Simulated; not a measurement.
# RbIr: from a guess to a relaxed structure

The task: take a trial cell of RbIr to zero force and stress.

Method: DFT PBE, scalar-relativistic, plane waves, PAW.

2 further runs of the same task are left out: 1 that didn't finish, 1 set aside as unsound or not needed.

## (1) The structure to begin with

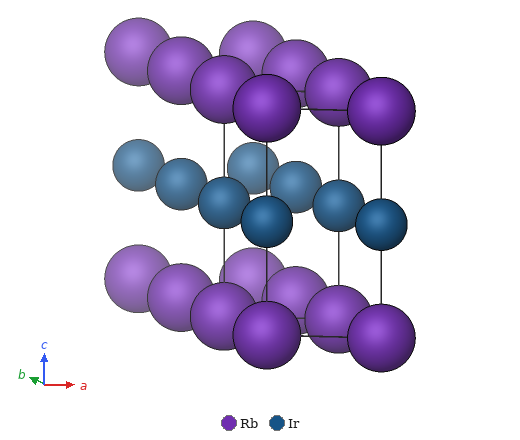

The starting structure, seen slightly off an axis (rubidium purple, iridium blue). 1×3×1 cells are drawn. Atoms on the faces are drawn again on the opposite ones.

Structure file:

```
Rb Ir
1.0
     3.40237    0.00000    0.00000
    -1.70119    2.94654    0.00000
     0.00000    0.00000    6.77208
Rb Ir
1 1
Direct
  0.00000 0.00000 0.00000
  0.00000 0.00000 0.50000
```

The cell is invented: random cell by space group and Wyckoff sites (P6/mmm, No. 191). Lengths come from tabulated atomic sizes and are only a guess.

## (2) The guess as it stands, on a coarse mesh

input.yaml

```yaml
crystal:
  lattice:
    - [3.40237433, 0.0, 0.0]
    - [-1.70118716, 2.9465426, 0.0]
    - [0.0, 0.0, 6.77207937]
  atoms:
    - { symbol: Rb, position: [0.0, 0.0, 0.0] }
    - { symbol: Ir, position: [0.0, 0.0, 0.5] }
basis:
  ecutwfc: 420
kpoints:
  mp_grid: { grid: [6, 6, 4] }
hamiltonian:
  xc: pbe
scf:
  occupations: { method: gaussian, width: 0.1 }
  lower_state_search: "off"
output:
  forces: true
  stress: true
  eigenvalues: true
```

Run with:

```
dft run input.yaml --threads 1 --pin off --max-ram 2048MiB --backend cpu --events-out ev --progress --plain --runs-dir out
```

What it wrote, cut to the lines that bear on the results:

```text
[...]
SCF converged after 6 iterations
Free energy (F): -15198.809070 eV
[...]
E sigma→0 (E₀):  -15198.797354 eV
Entropy (-TS):   -0.023433 eV (-11.716 meV/atom)
Fermi energy:    7.911063 eV
[...]
--- Forces (eV/Å), atoms counted from 1 ---
  atom   1  Rb     0.00000000    -0.00000000     0.00000000
  atom   2  Ir     0.00000000    -0.00000000     0.00000000
[...]
--- Stress (GPa, compression-positive) ---
       -9.428931       0.000000       0.000000
        0.000000      -9.428931       0.000000
        0.000000       0.000000      -9.437978
  P = ⅓ Tr σ = -9.4319 GPa (-94.319 kbar)
--- Band table (eV; the first three rows and the last of 21) ---
  k-point 0: bands = ["-82.8497", "-39.8442", "-39.8442", "-39.3831", "-21.4796", "-5.2804", "-4.6763", "-4.6763", "3.6882", "6.4054", "6.9749", "6.9749", "8.0025", "8.0025", "8.1506", "9.3713", "12.7877"]
[...]
```

It took 2.3 s on 1 thread of Arm Neoverse N1, shared host; peak memory 0.34 GiB.

The probe gives pressure -9.4 GPa, largest force 0.00 eV/Å, gap on this mesh none (metal). A guess like this is first relaxed loosely on the coarse mesh.

(Continued in part 2 of 3.)
